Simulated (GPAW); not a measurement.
# Collinear magnetic orders of 2 ML Fe on Re(0001), hcp site, 3 substrate layers with GPAW, part 2 of 2

Wanted: the moments of 2 ML Fe on Re(0001), hcp site, 3 substrate layers and the energy of each order that was tried.

GPAW 26.7.0; revPBE; plane waves with GPAW's PAW setups, scalar-relativistic.

So far. Step 2 (Start 1: ferro ++): After 37 cycles the largest moment stands at 2.88 μB.

## 3. Order 2, typed as antiferro +-

Another pattern of signs weighs the neighbour shells otherwise.

order2.py

```python
import json
import numpy as np
from ase import Atoms
from ase.parallel import paropen, parprint
from gpaw import GPAW

atoms = Atoms(['Re', 'Re', 'Re', 'Fe', 'Fe'],
    cell=[[2.7608, 0.0, 0.0],
         [-1.3804, 2.390923, 0.0],
         [0.0, 0.0, 22.515056]],
    scaled_positions=[[0.0, 0.0, 0.310903],
         [0.666667, 0.333333, 0.409908],
         [0.0, 0.0, 0.508913],
         [0.666667, 0.333333, 0.602406],
         [0.0, 0.0, 0.689097]],
    pbc=True,
    magmoms=[0.0, 0.0, 0.0, 2.8, -2.8])
atoms.calc = GPAW(mode={'name': 'pw', 'ecut': 550},
    xc='revPBE',
    kpts={'size': (12, 12, 1), 'gamma': True},
    occupations={'name': 'fermi-dirac', 'width': 0.005},
    convergence={'density': 1e-05, 'energy': 1e-05},
    maxiter=200,
    symmetry={'tolerance': 1e-4},
    txt='order2.txt')
e = atoms.get_potential_energy(force_consistent=True)
res = {'free_energy': e, 'energy_sigma0': atoms.get_potential_energy(), 'fermi_energy': atoms.calc.get_fermi_level()}
res['moments'] = atoms.get_magnetic_moments().tolist()
res['total'] = atoms.get_magnetic_moment()
parprint('site moments (muB):', np.round(res['moments'], 3))
parprint(f"total moment: {res['total']:.3f} muB")
parprint(f'free energy: {e:.6f} eV')
atoms.calc.write('order2.gpw')
with paropen('results.json', 'w') as f:
    json.dump(res, f)
```

Launch:

```bash
OMP_NUM_THREADS=1 mpirun -n 4 gpaw python order2.py > order2.log
```

Numbers of over 12 decimals in the logs are rounded to 6 here.

The log of the run:

```text
site moments (muB): [-0.044 -0.016 -0.136  1.543 -2.718]
total moment: -1.341 muB
free energy: -48.202475 eV

--- order2.txt ---
Input parameters:
  mode=PW(ecut=550),
  convergence={'density': 1e-05, 'energy': 1e-05},
  kpts=MonkhorstPack(size=(12, 12, 1), gamma=True),
  maxiter=200,
  occupations=Occupations(name='fermi-dirac', width=0.005),
  symmetry=Symmetry(tolerance=0.0001),
  xc=XC(name='revPBE')

Diagonalizing LCAO Hamiltonian
Converting LCAO to pw mode

       Fe

           Fe

       Re

           Re

       Re

Atoms  # Å, Bohr magnetons
|   | symbol |        x |        y |         z |    initial magnetic moments |
|---|--------|----------|----------|-----------|-----------------------------|
| 0 |     Re | 0.000000 | 0.000000 |  6.999998 | ( 0.0000,  0.0000,  0.0000) |
| 1 |     Re | 1.380401 | 0.796974 |  9.229102 | ( 0.0000,  0.0000,  0.0000) |
| 2 |     Re | 0.000000 | 0.000000 | 11.458205 | ( 0.0000,  0.0000,  0.0000) |
| 3 |     Fe | 1.380401 | 0.796974 | 13.563205 | ( 0.0000,  0.0000,  2.8000) |
| 4 |     Fe | 0.000000 | 0.000000 | 15.515058 | ( 0.0000,  0.0000, -2.8000) |

Unit cell  # Å
| periodic |         x |        y |         z |   lengths |     angles |
|----------|-----------|----------|-----------|-----------|------------|
|      yes |  2.760800 | 0.000000 |  0.000000 |  2.760800 |  90.000000 |
|      yes | -1.380400 | 2.390923 |  0.000000 |  2.760800 |  90.000000 |
|      yes |  0.000000 | 0.000000 | 22.515056 | 22.515056 | 119.999999 |

Number of symmetries: 6

BZ-sampling:
  Number of BZ points: 144
  Number of IBZ points: 19

  Monkhorst-Pack size: [12, 12, 1]
  Monkhorst-Pack shift: [0.041667, 0.041667, 0.0]

Plane wave coefficients: 4396
Cutoff: 550.0 eV

Spin-components: 2 (collinear spins)
Bands:           37
Projectors:      30
Spin-degeneracy: 1
Datatype:        complex128

Parallelization:
  kpt:    4
  domain: 1
  band:   1

Density:
  Valence electrons: 55.0
  Components: 2
  Grid points: [ 15  15 125]
  Charge: 0.0  # |e|

Potential:
  Grid points: [ 15  15 125]

[... setups left out ...]
Reference energy: -1430338.098864  # eV

eigensolver:
  PPCG
  Converge bands: occupied
  niter=2

density mixing:
  MSR1-Mixer
  Pratt-step length: 0.05
  Maximum mixing coefficient: 0.75
  Old densities: 10
  SVD Regularization: 0.005
  Good broyden scale: 1.0
  Trust region scale: 1.0
  Backstep threshold: 4.0
  History deletion threshold: 6.0
  Fourier metric: weight=20.0, sigma=0.015

occupation numbers:
  Fermi-Dirac:
    width: 0.0050  # eV

poisson solver:
  ecut: 4400.0  # eV

xc functional:
  name: revPBE with 2 nearest neighbor stencil

convergence criteria:
- Maximum integral of absolute [dens]ity change: 1e-05 electrons / valence electron
- Maximum [total energy] change in last 3 cyles: 1e-05 eV / valence electron
- Maximum integral of absolute [eigenst]ate change: 4e-08 eV^2 / valence electron
maximum number of iterations: 200

SCF iterations
|iter     |      energy | eigst |  dens |  magmom |
|---------|-------------|-------|-------|---------|
|iter:   1|       0s |  -52.044880 | +0.33 |       |  -0.0000|
|iter:   2|       2s | -126.819713 | +1.14 | -0.73 |  -0.0080|
|iter:   3|       5s |  -47.436609 | +0.31 | -0.30 |  +0.0046|
|iter:   4|       7s |  -49.192817 | +0.11 | -0.92 |  -0.0162|
|iter:   5|       9s |  -48.493800 | -0.98 | -0.93 |  -0.0428|
|iter:   6|      12s |  -48.327401 | -1.52 | -1.12 |  -0.0965|
|iter:   7|      14s |  -48.146892 | -1.60 | -1.20 |  -0.1863|
|iter:   8|      16s |  -48.101390 | -1.94 | -1.31 |  -0.2407|
|iter:   9|      18s |  -48.069073 | -2.13 | -1.33 |  -0.3242|
|iter:  10|      21s |  -48.151132 | -2.17 | -1.45 |  -0.4623|
[... 13 iterations left out ...]
|iter:  24|      53s |  -48.214352 | -3.39 | -3.10 |  -1.3342|
|iter:  25|      56s |  -48.202227 | -3.52 | -2.03 |  -1.3315|
|iter:  26|      58s |  -48.202246 | -5.23 | -3.46 |  -1.3368|
|iter:  27|      60s |  -48.202245c| -6.00 | -3.82 |  -1.3382|
|iter:  28|      62s |  -48.202243c| -6.51 | -3.74 |  -1.3388|
|iter:  29|      65s |  -48.202247c| -7.34 | -4.19 |  -1.3397|
|iter:  30|      67s |  -48.202243c| -7.55c| -4.10 |  -1.3403|
|iter:  31|      69s |  -48.202243c| -7.50c| -4.69 |  -1.3405|
|iter:  32|      71s |  -48.202244c| -7.95c| -4.58 |  -1.3406|
|iter:  33|      72s |  -48.202244c| -7.84c| -5.04c|  -1.3407|

Converged in 33 steps
Energy contributions relative to reference atoms: (reference = -1430338.098864)

Energy contributions:
  Kinetic:           3.254528
  Coulomb:          -9.064263
  Zero:              0.304393
  External:          0.000000
  Xc:              -42.696670
  Entropy:          -0.000463
  Spinorbit:         0.000000
  ----------------------------
  Free energy:     -48.202475
  Extrapolated:    -48.202244

dipole moment: (-7.086387, -25.587406, 0.069658)  # |e|*Ang

Total magnetic moment: (0.000000, 0.000000, -1.340686)

Local magnetic moments
|        x |        y |         z |
|----------|----------|-----------|
| 0.000000 | 0.000000 | -0.043661 |  # Re   0
| 0.000000 | 0.000000 | -0.016216 |  # Re   1
| 0.000000 | 0.000000 | -0.136016 |  # Re   2
| 0.000000 | 0.000000 |  1.542877 |  # Fe   3
| 0.000000 | 0.000000 | -2.717640 |  # Fe   4

Fermi level: 3.471
Eigenvalues  # (at kpt = [-0.000, -0.000, 0.000])
| band index |      eig [eV] | occ [0-1] |      eig [eV] | occ [0-1] |
|------------|---------------|-----------|---------------|-----------|
|          0 |       -38.789 |     1.000 |       -38.828 |     1.000 |
|        ... |               |           |               |           |
|         21 |         2.045 |     1.000 |         1.800 |     1.000 |
|         22 |         2.045 |     1.000 |         1.800 |     1.000 |
|         23 |         2.379 |     1.000 |         2.052 |     1.000 |
|         24 |         2.379 |     1.000 |         2.052 |     1.000 |
|         25 |         2.742 |     1.000 |         2.562 |     1.000 |
|         26 |         2.742 |     1.000 |         2.562 |     1.000 |
|         27 |         3.320 |     1.000 |         2.756 |     1.000 |
|         28 |         3.571 |     0.000 |         3.171 |     1.000 |
|         29 |         3.930 |     0.000 |         3.171 |     1.000 |
|         30 |         3.931 |     0.000 |         3.488 |     0.032 |
|         31 |         4.206 |     0.000 |         4.122 |     0.000 |
|         32 |         4.576 |     0.000 |         4.122 |     0.000 |
|         33 |         4.576 |     0.000 |         4.191 |     0.000 |
|         34 |         4.702 |     0.000 |         4.724 |     0.000 |
|         35 |         4.702 |     0.000 |         4.724 |     0.000 |
|         36 |         5.937 |     0.000 |         5.902 |     0.000 |

No gap
No difference between direct/indirect transitions
```

Run time: 79 s. Hardware: 4 MPI ranks of Arm Neoverse V2, shared host; peak memory 1 GiB.

Spin moment in the augmentation sphere by atom:

| atom | spin moment in the augmentation sphere (μB) |
| --- | --- |
| Re1 | -0.04 |
| Re2 | -0.02 |
| Re3 | -0.14 |
| Fe4 | 1.54 |
| Fe5 | -2.72 |

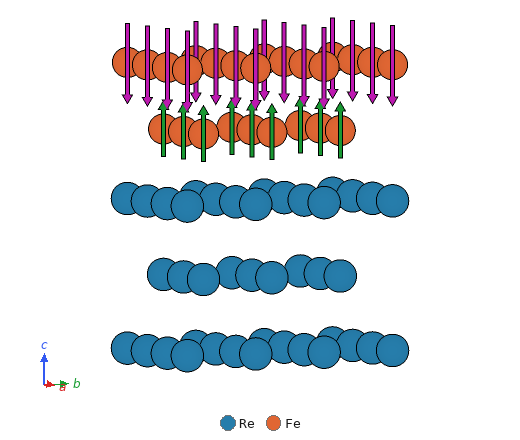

Spin moment in the augmentation sphere as arrows, the longest 2.72 μB. Up and down stand for the sign. Arrows give size and sign along the axis of quantisation, drawn up and down the page. The two directions have two colours. 3×3×1 cells are drawn. Some periodic images of atoms are drawn too.

Read from the output:

| Property | Result |
| --- | --- |
| magnetization | -1.341 μB |
| final state | ferrimagnetic |

It lies 112 meV a seeded atom over the first start, and its largest moment is 2.72 μB against 2.88 μB.

## 4. Order 3, typed as no spin polarisation

This run holds no moments, which gives a state to set the others against.

nospin.py is the script of step 3 with these lines changed:

```diff
@@ -15,4 +15,3 @@
          [0.0, 0.0, 0.689097]],
-    pbc=True,
-    magmoms=[0.0, 0.0, 0.0, 2.8, -2.8])
+    pbc=True)
 atoms.calc = GPAW(mode={'name': 'pw', 'ecut': 550},
@@ -24,11 +23,7 @@
     symmetry={'tolerance': 1e-4},
-    txt='order2.txt')
+    txt='nospin.txt')
 e = atoms.get_potential_energy(force_consistent=True)
 res = {'free_energy': e, 'energy_sigma0': atoms.get_potential_energy(), 'fermi_energy': atoms.calc.get_fermi_level()}
-res['moments'] = atoms.get_magnetic_moments().tolist()
-res['total'] = atoms.get_magnetic_moment()
-parprint('site moments (muB):', np.round(res['moments'], 3))
-parprint(f"total moment: {res['total']:.3f} muB")
 parprint(f'free energy: {e:.6f} eV')
-atoms.calc.write('order2.gpw')
+atoms.calc.write('nospin.gpw')
 with paropen('results.json', 'w') as f:
```

Launch:

```bash
OMP_NUM_THREADS=1 mpirun -n 4 gpaw python nospin.py > nospin.log
```

The log of the run:

```text
free energy: -47.622859 eV

--- nospin.txt ---
Input parameters:
  mode=PW(ecut=550),
  convergence={'density': 1e-05, 'energy': 1e-05},
  kpts=MonkhorstPack(size=(12, 12, 1), gamma=True),
  maxiter=200,
  occupations=Occupations(name='fermi-dirac', width=0.005),
  symmetry=Symmetry(tolerance=0.0001),
  xc=XC(name='revPBE')

Diagonalizing LCAO Hamiltonian
Converting LCAO to pw mode

       Fe

           Fe

       Re

[...]
|          0 |       -38.983 |     2.000 |
|        ... |               |           |
|         22 |         2.168 |     2.000 |
|         23 |         2.296 |     2.000 |
|         24 |         2.296 |     2.000 |
|         25 |         2.532 |     2.000 |
[...]
|         33 |         4.256 |     0.000 |
|         34 |         4.442 |     0.000 |
|         35 |         4.442 |     0.000 |
|         36 |         5.731 |     0.000 |

No gap
No difference between direct/indirect transitions

[key lines of the parts left out:]
Free energy:     -47.622859
Converged in 30 steps
dipole moment: (-7.097024, -25.605395, 0.036223)  # |e|*Ang
Fermi level: 3.344
```

It took 37 s on 4 MPI ranks; peak memory 0.91 GiB.

Numbers from this step:

```
final state : non-magnetic (no spin polarisation)
```

It lies 402 meV a seeded atom over the first start.

## 5. The states side by side

These are free energies at a smearing of 0.005 eV, so its entropy term is in the differences. They are divided by the number of seeded atoms, so that cells of unlike size compare.

Orders:

| start | final state | typed order kept | energy over the lowest (meV a seeded atom) | largest site moment (μB) | net moment (μB a primitive cell) | mesh matched | CPU time (s) |
| --- | --- | --- | --- | --- | --- | --- | --- |
| ferro ++ | ferromagnetic | yes | 0 | 2.876 | 4.889 | yes | 365.5 |
| antiferro +- | ferrimagnetic | yes | 112.4 | 2.718 | 1.341 | yes | 313.6 |
| no spin polarisation | non-magnetic | - | 402.2 | 0 | 0 | yes | 147.6 |

## 6. What came out

- lowest state found: ferromagnetic (typed ferro ++)
- largest site moment: 2.88 μB
- next state: ferrimagnetic, 112 meV a seeded atom higher
- energy gained by spin polarisation: 402 meV a seeded atom

The lowest state found is ferromagnetic, reached from the start ferro ++, with moments up to 2.88 μB. The next state costs 112 meV a seeded atom. This is the lowest of 3 finished starts, no proof of the ground state.

[Logs and program files are shortened in this print: banners, set-up blocks, solver, clock and traceback lines can be left out without a mark of their own.]

[Logs are printed without paths, hosts, clocks, repeated set-up lines and the standing remarks that a program may print on its own settings, such as how far it seeks lower states.]

[Hosts, paths, dates, database ids (printed as entryN), source tags and the programs' standing remarks are cut or masked in the printed files.]

[Where a cell is said to come from a database of computed structures, the database is the Materials Project.]
